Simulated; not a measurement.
**Cs: geometry relaxation**

System: Cs (Im-3m, 1 atom in the cell).
Method: DFT, PBEsol, PAW with the program's default frozen-core files, scalar-relativistic, no spin polarisation.

The structure was built on a prototype by a generator; it need not be a known phase. It belongs to a series of runs on one base structure; here: bulk cell relaxed. Figures and captions count atoms from 1; the log counts them from 0 in places.

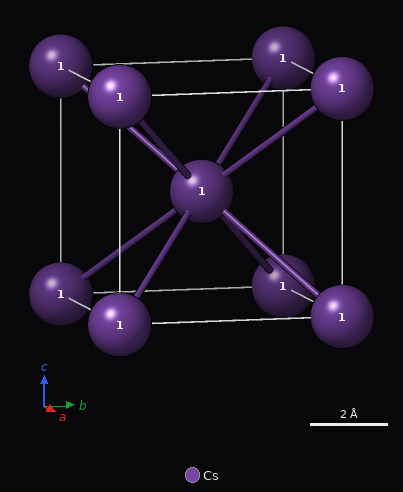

**Figure 1.** The starting structure (ball-and-stick view of the cell 2 times as large as that of the calculation, set on its symmetry axes, seen slightly off an axis; atoms are numbered from 1 in the order of the input). An atom can appear more than once, as a periodic image. Near neighbours in the periodic cell (some may lie outside the picture): Cs has 8 Cs at 5.24 Å.

Input
```yaml
crystal:
  lattice:
    - [-3.022497532, 3.022497532, 3.022497532]
    - [3.022497532, -3.022497532, 3.022497532]
    - [3.022497532, 3.022497532, -3.022497532]
  atoms:
    - { symbol: Cs, position: [0.0, 0.0, 0.0] }
kpoints:
  mp_grid: { grid: [10, 10, 10] }
scf:
  occupations: { method: fermi_dirac, width: 0.08 }
hamiltonian:
  xc: pbesol
  pseudopotentials: { kind: paw }
output:
  forces: true
  stress: true
relax:
  f_tol: 0.005
  max_steps: 40
  cell: {}
```

Hardware: 1 thread of Arm Neoverse V1, 24 GiB of memory available, shared host.

Launch command:
```bash
dft run input.yaml --threads 1 --pin off --max-ram 3584MiB --backend cpu --events-out ev --progress --plain --runs-dir out
```

The program's output
```
Engine: dft, aarch64-unknown-linux-gnu
Pseudopotentials: kind: paw
Pseudopotential: Cs, paw, valence charge 9, recommended cutoff 420 eV (normal), Cs.paw
Functional definition: PBEsol
  exchange = pbesol_x
  correlation = pbesol_c
Crystal: 1 atoms, lattice volume = 110.448 Å³
Basis set: ecut = 420 eV, 2171 PW (Γ), exchange–correlation on 72×72×72 points (8 copies of the dense FFT grid, shifted against one another)
Bands: 9, of which v1, the nominal top of the filled ones, is band 5 counted from 1 (4 counted from 0)
Symmetry: 48 space group operations
Space group: Im-3m (ITA 229), of the structure as read, at distance tolerance 4.8e-5 Å
k-points: 47 of 1000
Non-local potential: Cs, projectors of the file, l = 0: 3, l = 1: 2, l = 2: 2, l = 3: 2
PAW form: soft (Blöchl's): semilocal exchange-correlation on the pseudo side does not see the compensation charge
PAW frozen core: Cs, regenerated for the run's functional, and the local potential with it (the file was generated under x = pbe(κ = 0.804, μ = 0.2195149727645171), c = pbe(β = 0.06672455060314922))
PAW one-centre angular grid: Cs, 194 points (default); XC on 64 Gauss nodes
Initial density: superposition of atomic densities (neutral atoms: chi_scale 0, normalization atom), corrected by the library's trained network
Initial wavefunctions: pseudopotential atomic-orbital guess
Functional: x = pbesol(κ = 0.804, μ = 0.12345679012345678), c = pbesol(β = 0.046)
SCF iter   1: F=—  HF=-5585.806375 eV  |F-HF|=—  |Δ(HF+E_count)|=         —  Δρ=4.87e-4  dr2=2.51e-4  ethr=1.77e-3  ⟨swp⟩=6.0  Hψ=3532  notcnv=0
preconditioner: auto → Kerker (q_TF=auto, 1.796 Å⁻¹)  [metal: Δε(μ)=0.042 eV  Ē_g=2.747 eV  σ=0.080 eV  W_gap=0.13  n_scr=12 (ndim 8)  ℏωp=3.5 eV  f_vac=0.000  D(μ)=1.43/eV (n_scr^D=12)]
SCF iter   2: F=—  HF=-5585.806699 eV  |F-HF|=—  |Δ(HF+E_count)|=   3.23e-4  Δρ=3.01e-4  dr2=1.18e-4  ethr=2.79e-6  ⟨swp⟩=2.2  Hψ=1034  notcnv=0
SCF iter   3: F=—  HF=-5585.806745 eV  |F-HF|=—  |Δ(HF+E_count)|=   4.61e-5  Δρ=8.24e-5  dr2=8.12e-6  ethr=1.31e-6  ⟨swp⟩=2.0  Hψ=637  notcnv=0
SCF iter   4: F=—  HF=-5585.806745 eV  |F-HF|=—  |Δ(HF+E_count)|=   3.88e-8  Δρ=3.21e-5  dr2=3.09e-6  ethr=9.02e-8  ⟨swp⟩=2.0  Hψ=613  notcnv=0
SCF iter   5: F=—  HF=-5585.806745 eV  |F-HF|=—  |Δ(HF+E_count)|=   6.62e-9  Δρ=1.44e-5  dr2=2.30e-7  ethr=3.44e-8  ⟨swp⟩=2.0  Hψ=612  notcnv=0
SCF iter   6: F=-5585.806745 eV  HF=-5585.806745 eV  |F-HF|=8.58e-10  |Δ(HF+E_count)|=   3.72e-8  Δρ=1.67e-6  dr2=2.47e-9  ethr=1.11e-9  ⟨swp⟩=4.0  Hψ=1269  notcnv=0
SCF 1 converged in 6 iterations: F = -5585.806745 eV  dr2 = 2.47e-9
  greatest PAW one-centre occupation: 0.931 electrons in one spin orbital (limit 2), on the Cs atom at site 0 (counted from 0), in its partial waves of l = 0
relax step   1: F+E_penalty+E_count = -5585.80674509 eV  Δ(F+E_penalty+E_count) = +0.000e0 eV  max|allowed force component| = 0.000e0 eV/Å  Δτ_max = 0.0000 Å  P = -0.035 GPa  Ω = 110.448 Å³  (6 SCF iters, dr2 threshold 1.00e-7 eV, accepted)
Initial density: handed on by an earlier stage of this run
Initial wavefunctions: pseudopotential atomic-orbital guess (no wavefunctions were taken with the density)
iter 1 solved again at ethr=7.62e-8 eV; its pass at ethr=3.10e-3 eV (dr2=6.86e-6 eV) is discarded
SCF iter   1: F=—  HF=-5585.806745 eV  |F-HF|=—  |Δ(HF+E_count)|=         —  Δρ=1.63e-6  dr2=2.50e-9  ethr=7.62e-8  ⟨swp⟩=3.3  Hψ=4984  notcnv=0
preconditioner: auto → Kerker (q_TF=auto, 1.796 Å⁻¹)  [metal: Δε(μ)=0.041 eV  Ē_g=2.750 eV  σ=0.080 eV  W_gap=0.13  n_scr=12 (ndim 8)  ℏωp=3.5 eV  f_vac=0.000  D(μ)=1.43/eV (n_scr^D=12)]
SCF iter   2: F=—  HF=-5585.806745 eV  |F-HF|=—  |Δ(HF+E_count)|=   1.81e-7  Δρ=9.38e-7  dr2=1.06e-9  ethr=2.78e-11  ⟨swp⟩=2.2  Hψ=653  notcnv=0
SCF iter   3: F=—  HF=-5585.806745 eV  |F-HF|=—  |Δ(HF+E_count)|=  8.23e-10  Δρ=2.07e-7  dr2=1.20e-10  ethr=1.18e-11  ⟨swp⟩=2.4  Hψ=613  notcnv=0
SCF iter   4: F=-5585.806745 eV  HF=-5585.806745 eV  |F-HF|=0.00e0  |Δ(HF+E_count)|=  4.37e-11  Δρ=6.99e-8  dr2=9.01e-12  ethr=1.00e-12  ⟨swp⟩=4.0  Hψ=1805  notcnv=0
SCF 2 converged in 4 iterations: F = -5585.806745 eV  dr2 = 9.01e-12
relax step   2: F+E_penalty+E_count = -5585.80674509 eV  Δ(F+E_penalty+E_count) = -7.931e-10 eV  max|allowed force component| = 0.000e0 eV/Å  Δτ_max = 0.0000 Å  P = -0.035 GPa  Ω = 110.448 Å³  stress off target by 3.48e-2 GPa  SCF on the basis re-selected at this cell (its energy is not comparable with the rows above)  (4 SCF iters)
```

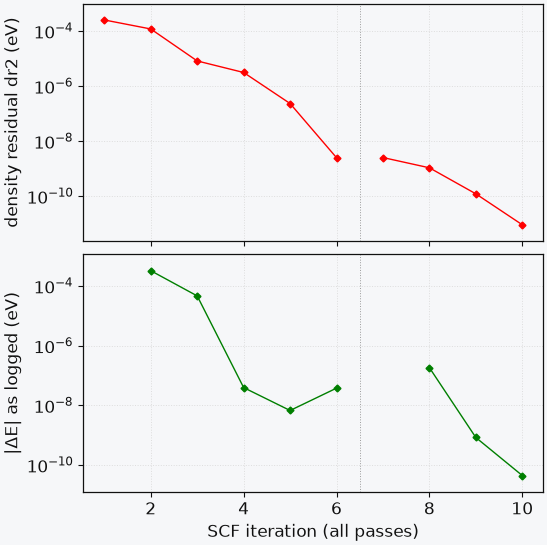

**Figure 2.** Convergence of the self-consistent field: density residual dr2 and size of the energy change against the SCF iteration. The dotted lines part the SCF passes of the relaxation: geometry steps, rejected trials and re-solves on a re-selected basis. The passes take 6 and 4 iterations.

```
basis re-selected at this cell: Δ(F+E_penalty+E_count) = -7.931e-10 eV, ΔP = -0.000 GPa vs the last step (what re-selecting the basis moved, of the pressure what is left beyond the Pulay correction that the steps carried, after the strain that the cell walked since its last selection, with what the two solves' SCF thresholds leave and, on support functions, any second-order correction that the steps lacked; it is no measure of the basis error at this ecutwfc). This SCF's stress stands 3.48e-2 GPa from its target on what of the cell is left free (relax.cell.stress_tol is 5.00e-2 GPa) and its largest allowed force component is 0.00e0 eV/Å (relax.f_tol is 5.00e-3 eV/Å): within both
SCF converged after 4 iterations
Free energy (F): -5585.806745 eV
Harris-Foulkes:  -5585.806745 eV  (|F-HF|=0.00e0)
Internal energy: -5585.778270 eV  (E = F + TS)
E sigma→0 (E₀):  -5585.792508 eV
Entropy (-TS):   -0.028475 eV (-28.475 meV/atom)
Fermi energy:    2.316368 eV
--- Per-component energies (eV) ---
  E_band       = -90.952180
  E_kinetic    = 140.946140
  E_local      = -387.321639  (includes V_loc(G=0)·N_el)
  E_nonlocal   = 31.288314
  E_hartree    = 135.114725
  E_xc         = -171.281035
  E_vxc        = -124.246664  (∫ρ·V_xc dr)
  E_paw        = -4983.577052  (= ΣΔE_a)
  E_vpaw       = -21.847746  (= ΣTr[D̂ρ^β])
  E_aug_tail   = -0.000001  (compensation charges beyond the density's cutoff)
  E_ewald      = -351.091882
  E_core_change = 0.144160  (= ΣΔE_core)
  E_smearing   = -0.028475  (= −TS)
  E_closure    = 0.000000  (closes the sum)
  Σ components = -5585.806745   (vs F -5585.806745, Δ=0.00e0)
--- Forces (eV/Å), atoms counted from 1 ---
  atom   1  Cs    -0.00000000     0.00000000    -0.00000000
  max |Σ_I F_I| component: 2.57e-32 eV/Å
--- Stress (GPa, compression-positive) ---
       -0.034846       0.000000      -0.000000
        0.000000      -0.034846       0.000000
       -0.000000       0.000000      -0.034846
  P = ⅓ Tr σ = -0.0348 GPa (-0.348 kbar)
--- Relaxed structure (1 steps of the walk, 1 accepted, 1 SCFs on fresh bases) ---
  F+E_penalty+E_count = -5585.80674509 eV   max|allowed force component| = 0.000e0 eV/Å   (the final SCF, on the basis selected at the relaxed cell)
  cell:  # Å, volume = 110.4480 Å³
    - [-3.022497532, 3.022497532, 3.022497532]
    - [3.022497532, -3.022497532, 3.022497532]
    - [3.022497532, 3.022497532, -3.022497532]
  atoms:
    - { symbol: Cs, position: [0.0, 0.0, 0.0] }
```

Trajectory as extended XYZ (Å, eV, eV/Å), 2 frames, from step=1 to step=2
```
1
Lattice="-3.0225 3.0225 3.0225 3.0225 -3.0225 3.0225 3.0225 3.0225 -3.0225" Properties=species:S:1:pos:R:3:forces:R:3 step=1 energy=-5585.80674 pressure_GPa=-0.03
Cs    0.0000    0.0000    0.0000    0.0000   0.0000   0.0000
1
Lattice="-3.0225 3.0225 3.0225 3.0225 -3.0225 3.0225 3.0225 3.0225 -3.0225" Properties=species:S:1:pos:R:3:forces:R:3 step=2 energy=-5585.80674 pressure_GPa=-0.03
Cs    0.0000    0.0000    0.0000    0.0000   0.0000   0.0000
```

Key numbers

- outcome: converged
- space group (tolerance 0.01 Å): Im-3m (229)
- electrons treated: 9
- free energy: −5585.8067 eV
- Fermi energy: 2.316 eV
- pressure: −0.03 GPa
- final volume: 110.45 Å³
- largest force (length of the vector) at the end: under 0.001 eV/Å
- final cell: a = 5.235 Å, b = 5.235 Å, c = 5.235 Å, α = 109.47°, β = 109.47°, γ = 109.47°
- wall time: 5.8 s
- peak memory: 0.37 GiB
